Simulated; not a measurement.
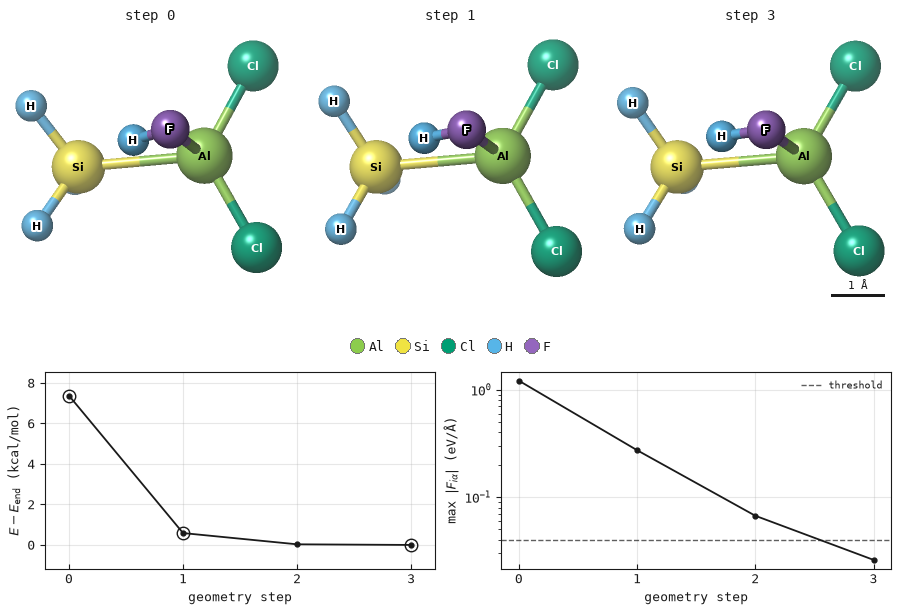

Frames of a constrained relaxation of AlSiH₄Cl₂F, marked on the history of the run. A ball-and-stick model, seen at a tilt.

The reaction that was planned forms Al1–F6, Si2–H5 and breaks Al1–Si2, H5–F6 (atoms numbered from 1 in input order).

All numbers below come from RKS PBE0-D4/def2-SVP. Set-up: held fixed: the distance between atoms 1 (Al) and 6 (F), the distance between atoms 2 (Si) and 5 (H), the distance between atoms 1 (Al) and 2 (Si), the distance between atoms 5 (H) and 6 (F), counting from 1; force threshold 0.04 eV/Å; at most 150 steps.

Q: What happens along the run?

A: An H atom moves most after the best rigid fit: 0.26 Å. By element the largest moves are H 0.26 Å, Cl 0.13 Å, F 0.09 Å, Si 0.04 Å, Al 0.02 Å. Some distances before and after: Al–Cl 2.036 → 2.096 Å, H–Si 1.471 → 1.498 Å. Among the angles between lasting bonds that change: Al–F–H 61.2° → 75.2°, Al–Si–H 108.6° → 100.2°, H–Si–H 103.4° → 108.3°. The energy falls by 7.37 kcal/mol in 3 geometry steps. Largest force component left free by the constraints: 1.2 eV/Å at the start, 0.026 eV/Å at the end. From step 0 to 1: H atoms move most (0.20 Å), energy −6.79 kcal/mol. From step 1 to 3: an H atom moves most (0.06 Å), energy −0.59 kcal/mol.

```csv
step,"E − E(0), kcal/mol","largest force component, eV/Å"
0,0.00,1.2137
1,-6.79,0.2735
2,-7.34,0.0671
3,-7.37,0.0260
```

Run time: the PBE0-D4/def2-SVP run behind this (9 atoms in its input) took 6 s on 8 threads of Arm Neoverse V1. The command was `dft run in.yaml --threads 8 --pin off --events-out ev --progress --plain --max-ram 19148MiB`. The host was shared, and the program was a development build.
